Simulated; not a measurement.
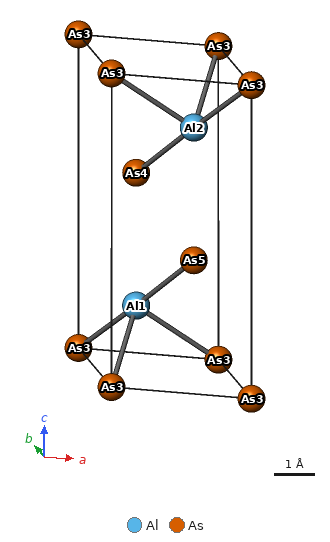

The structure as given in the input (ball-and-stick view of the cell of the calculation, seen slightly off an axis; atoms are numbered from 1 in the order of the input).

# Single-point calculation of Al2As3

The run: single-point calculation of Al2As3 (P-3m1, 5 atoms in the cell). Method and program: DFT, PBE, plane waves, PAW.

The structure was built on a prototype by a generator; it need not be a known phase.

## The input
```yaml
crystal:
  lattice:
    - [3.6830503357, 0.0, 0.0]
    - [-1.8415251678, 3.1896151541, 0.0]
    - [0.0, 0.0, 8.2080672427]
  atoms:
    - { symbol: Al, position: [0.3333333333, 0.6666666667, 0.1890953346] }
    - { symbol: Al, position: [0.6666666667, 0.3333333333, 0.8109046654] }
    - { symbol: As, position: [0.0, 0.0, 0.0] }
    - { symbol: As, position: [0.3333333333, 0.6666666667, 0.6126378949] }
    - { symbol: As, position: [0.6666666667, 0.3333333333, 0.3873621051] }
basis:
  ecutwfc: 420
kpoints:
  mp_grid: { grid: [12, 12, 6] }
hamiltonian:
  xc: pbe
scf:
  occupations: { method: gaussian, width: 0.1 }
  max_iter: 50
output:
  forces: true
  eigenvalues: true
  stress: true
magnetization:
  spin_polarized: "yes please"
```

Hardware: 1 thread of Intel Xeon (Granite Rapids), 176 GiB of memory available, shared host.

Launched with:
```bash
dft run input.yaml --threads 1 --pin off --max-ram 2560MiB --backend cpu --events-out ev --progress --plain --runs-dir out
```

## The program's output
```
Error: YAML parse error: error: line 26 column 19: invalid boolean (strict mode expects true/false)
  --> <input>:26:19
   |
24 |   stress: true
25 | magnetization:
26 |   spin_polarized: "yes please"
   |                   ^ invalid boolean (strict mode expects true/false)
```

## What the run reported

| quantity | value |
| --- | --- |
| outcome | refused by the program |
| space group (tolerance 0.01 Å) | P-3m1 (164) |

This input holds a deliberate fault: a value of the wrong type (`magnetization.spin_polarized`). The program refused the input: “YAML parse error: error: line 26 column 19: invalid boolean (strict mode expects true/false) --> <input>:26:19 | 24 | stress: true 25 | magnetization: 26 | spin_polarized: "yes please" | ^ invalid boolean (strict mode expects true/false)”

Run time: the run behind this (5 atoms in its input) lasted 0.03 s of wall time on one thread of Intel Xeon 6975P-C (Granite Rapids). The machine was shared, and the program was a development build.
